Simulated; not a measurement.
**Single-point calculation of SiClOF2 (charge +1)**

System: SiClOF2, charge +1.
Method: PBE0/def2-SVP, RKS, dispersion D4.

The geometry was optimised with B3LYP/def2-SVP.

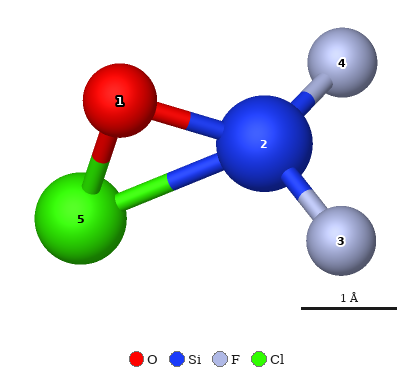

The input geometry (ball-and-stick view, seen at a tilt; atoms are numbered from 1 in the order of the input). Bond lengths as drawn: Cl–O 1.81 Å, Cl–Si 2.24 Å, F–Si 1.56 Å and O–Si 1.65 Å.

The input:
```yaml
crystal:
  periodic: [false, false, false]
  atoms:
    - {symbol: O, position_ang: [-0.481708, 0.476453, 1.200495]}
    - {symbol: Si, position_ang: [0.256386, -0.318976, -0.040438]}
    - {symbol: F, position_ang: [-0.327414, -1.656728, -0.588021]}
    - {symbol: F, position_ang: [1.735051, -0.003989, -0.420684]}
    - {symbol: Cl, position_ang: [-1.132415, 1.429540, -0.192753]}
basis:
  gaussian:
    orbitals: def2-SVP
total_charge: 1
hamiltonian:
  xc: {name: PBE0}
  dispersion: d4
```

Hardware: 1 thread of Arm Neoverse V1, 24 GiB of memory available, shared host.

Launched with:
```bash
dft run in.yaml --threads 1 --pin off --max-ram 3480MiB --events-out events.jsonl --progress --plain --runs-dir runs
```

What the program printed:
```
Functional definition: PBE0
  name "PBE0"
  parameter a = 0.25
  parameter kappa = 0.804
  parameter beta = 0.06672455060314922
  exchange = (1 - a)*pbe_x(kappa = kappa, mu = beta*pi^2/3) + a*exact_x
  correlation = pbe_c(beta = beta)
708 factors; integrals over basis functions are off by at most 6.8e-4 eV
mean field evaluation 1: about -27833.3873 eV, gradient 8.5e1 eV
mean field evaluation 2: about -27801.2063 eV, gradient 1.5e2 eV
mean field evaluation 4: about -27845.3891 eV, gradient 1.5e1 eV
mean field evaluation 8: about -27845.8817 eV, gradient 6.8e-1 eV
mean field evaluation 16: about -27845.8826 eV, gradient 1.2e-4 eV
mean field -27845.88263903 eV, -1023.3173123672 hartree, gradient 1.8e-5 eV, S^2 0.000000; 0 other end points of the search recorded, 0 dependent functions left out
reference -27845.88265637 eV, -1023.3173130045 hartree; 28, 28 occupied and 50, 50 virtual orbitals, 708 factors
Total energy: -27845.97986892 eV, -1023.3208854998 hartree
```

Summary:

| quantity | value |
| --- | --- |
| outcome | converged |
| total energy | −1023.320885 hartree |
| SCF energy | −1023.317313 hartree |
| dispersion energy | −0.003572 hartree |
| basis functions | 78 |
| SCF solution under orbital rotations | stable |
| wall time | 2.1 s |
| peak memory | 0.14 GiB |
